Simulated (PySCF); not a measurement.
**CH$_{6}$AsB: one change and its effect**

System: CH$_{6}$AsB, SMILES CB[AsH2].
Method of run A: TDDFT PBE0/aug-cc-pVTZ, vertical, gas phase, core orbitals frozen in the response (PySCF 2.14.0).

The geometry comes from this level: PBE0-D3(BJ)/def2-SVP. Text and figures count atoms from 1; the logs count them from 0 in places.

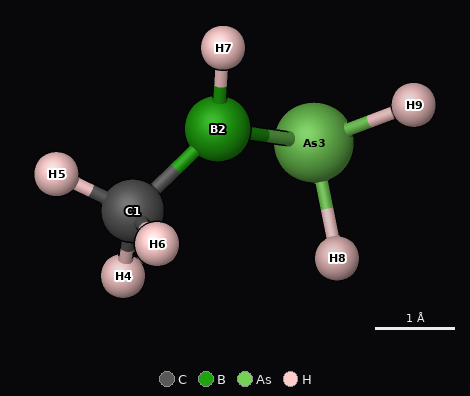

Figure 1. The structure as given in the input (ball-and-stick view, seen at a tilt; atoms are numbered from 1 in the order of the input).

### The input, run A
```
{"job": {"kind": "uv", "xc": "PBE0", "basis": "aug-cc-pVTZ"}, "charge": 0, "multiplicity": 1}
C     -1.217297    -0.413394    -0.187253
B     -0.084992     0.605381     0.144130
As     1.798891     0.424014    -0.517141
H     -0.954522    -1.221892    -0.883974
H     -2.137487     0.088965    -0.529372
H     -1.490297    -0.880246     0.780007
H     -0.346721     1.619650     0.753161
H      1.965082    -1.074802    -0.337388
H      2.526942     0.835031     0.748371
```

The first line tells a small driver script what to run in PySCF; the rest is the geometry in Å.

Command:
```bash
OMP_NUM_THREADS=1 python <driver script> task.json out
```

Hardware: 1 CPU thread, shared host.

### Output (run A)
```
coarse grid: 32528 points
cycle   1  E = -2302.0980598284  dE = -7.428e-01  |g| = 3.844e-01  |ddm| = 6.494e+00
cycle   2  E = -2302.0956243061  dE =  2.436e-03  |g| = 3.675e-01  |ddm| = 1.494e+00
cycle   3  E = -2302.1263698646  dE = -3.075e-02  |g| = 5.132e-02  |ddm| = 6.863e-01
cycle   4  E = -2302.1271442373  dE = -7.744e-04  |g| = 1.110e-02  |ddm| = 1.244e-01
cycle   5  E = -2302.1271816892  dE = -3.745e-05  |g| = 5.674e-03  |ddm| = 2.949e-02
cycle   6  E = -2302.1271905934  dE = -8.904e-06  |g| = 5.268e-04  |ddm| = 9.851e-03
final grid: 67728 points
cycle   7  E = -2302.1271825917  dE = -9.202e-08  |g| = 5.045e-04  |ddm| = 1.485e-02
cycle   8  E = -2302.1271825824  dE =  9.350e-09  |g| = 5.313e-04  |ddm| = 1.830e-03
cycle   9  E = -2302.1271826545  dE = -7.214e-08  |g| = 3.603e-05  |ddm| = 9.045e-04
cycle  10  E = -2302.1271826549  dE = -4.297e-10  |g| = 7.977e-06  |ddm| = 8.307e-05
converged SCF energy = -2302.1271826549

Static polarisability (au): isotropic 64.468, principal 53.933 59.211 80.258

Singlet excitations
state   eV       nm        f      main configurations
  1   4.5356    273.4   0.05317   H->L 0.92
  2   5.9137    209.7   0.03403   H->L+1 0.56, H-1->L 0.34
  3   5.9734    207.6   0.07381   H-1->L 0.47, H->L+1 0.39
  4   6.1995    200.0   0.00899   H-2->L 0.81
  5   6.3224    196.1   0.06088   H->L+2 0.51, H->L+4 0.29, H->L+3 0.09
  6   6.6885    185.4   0.04338   H->L+2 0.39, H->L+4 0.32, H->L+3 0.19
  7   6.7968    182.4   0.04137   H->L+3 0.66, H->L+4 0.23
  8   6.9569    178.2   0.05527   H->L+6 0.55, H->L+5 0.26
  9   7.0087    176.9   0.05022   H->L+5 0.70, H->L+6 0.24
 10   7.5374    164.5   0.02731   H->L+8 0.70, H->L+7 0.15

Triplet excitations (Tamm-Dancoff, eV): 3.5772 5.2382 5.5392 5.5693
```

For run B the input was changed thus:
```diff
-"basis": "aug-cc-pVTZ"
+"basis": "def2-TZVPD"
```

How does run B compare with run A?

The total energy of run B is 25.9 kcal/mol higher, which measures the change of settings and not a stability. The strongest computed line goes from 5.97 to 7.25 eV (the strongest in each run, whichever transition that is). The number of SCF iterations is the same. The basis functions go from 289 to 182.

### Output (run B)
```
coarse grid: 32528 points
cycle   1  E = -2302.0542589492  dE = -7.484e-01  |g| = 4.555e-01  |ddm| = 2.617e+00
cycle   2  E = -2302.0509576176  dE =  3.301e-03  |g| = 4.434e-01  |ddm| = 6.574e-01
cycle   3  E = -2302.0850143916  dE = -3.406e-02  |g| = 4.977e-02  |ddm| = 2.991e-01
cycle   4  E = -2302.0857774418  dE = -7.631e-04  |g| = 1.272e-02  |ddm| = 6.336e-02
cycle   5  E = -2302.0858305338  dE = -5.309e-05  |g| = 4.935e-03  |ddm| = 1.729e-02
cycle   6  E = -2302.0858376476  dE = -7.114e-06  |g| = 6.320e-04  |ddm| = 4.576e-03
final grid: 67728 points
cycle   7  E = -2302.0858665922  dE = -4.303e-08  |g| = 6.438e-04  |ddm| = 5.627e-03
cycle   8  E = -2302.0858665719  dE =  2.030e-08  |g| = 7.059e-04  |ddm| = 1.028e-03
cycle   9  E = -2302.0858666799  dE = -1.080e-07  |g| = 3.082e-05  |ddm| = 5.074e-04
cycle  10  E = -2302.0858666802  dE = -3.338e-10  |g| = 7.579e-06  |ddm| = 4.021e-05
converged SCF energy = -2302.0858666802

Static polarisability (au): isotropic 63.841, principal 53.205 58.695 79.625

Singlet excitations
state   eV       nm        f      main configurations
  1   4.5409    273.0   0.05368   H->L 0.92
  2   5.9556    208.2   0.03541   H-1->L 0.79, H-2->L 0.11
  3   6.0741    204.1   0.06239   H->L+1 0.93
  4   6.2101    199.6   0.01531   H-2->L 0.84, H-1->L 0.10
  5   6.4364    192.6   0.05569   H->L+2 0.94
  6   7.0826    175.1   0.03678   H->L+3 0.89
  7   7.2454    171.1   0.20677   H->L+4 0.68, H->L+5 0.23
  8   7.4426    166.6   0.01581   H->L+5 0.70, H->L+4 0.24
  9   7.7035    160.9   0.00455   H-3->L 0.79, H-1->L+1 0.12
 10   7.7988    159.0   0.02989   H-1->L+1 0.82, H-3->L 0.12

Triplet excitations (Tamm-Dancoff, eV): 3.5755 5.2434 5.5616 5.5940
```

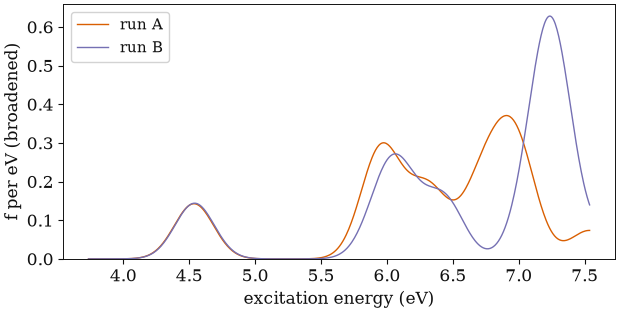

Figure 2. Absorption of the two runs from their computed states, each broadened by a Gaussian of 0.35 eV full width; the range ends where the shorter list of states ends.

### The two runs side by side

| quantity | run A | run B |
| --- | --- | --- |
| outcome | converged | converged |
| total energy (hartree) | −2302.127183 | −2302.085867 |
| HOMO (eV) | −7.16 | −7.15 |
| LUMO (eV) | −1.43 | −1.42 |
| dipole moment (D) | 1.05 | 1.04 |
| lowest excitation (eV) | 4.54 | 4.54 |
| SCF iterations | 10 | 10 |
| strongest computed line (eV) | 5.97 | 7.25 |
| basis functions | 289 | 182 |
| wall time (shared host) | 31 s | 14 s |

For both runs: Spin–orbit coupling is left out, which matters for the heavy atoms.

Hardware for the timed runs behind this: one thread of Arm Neoverse V2. The machines were shared with other jobs.
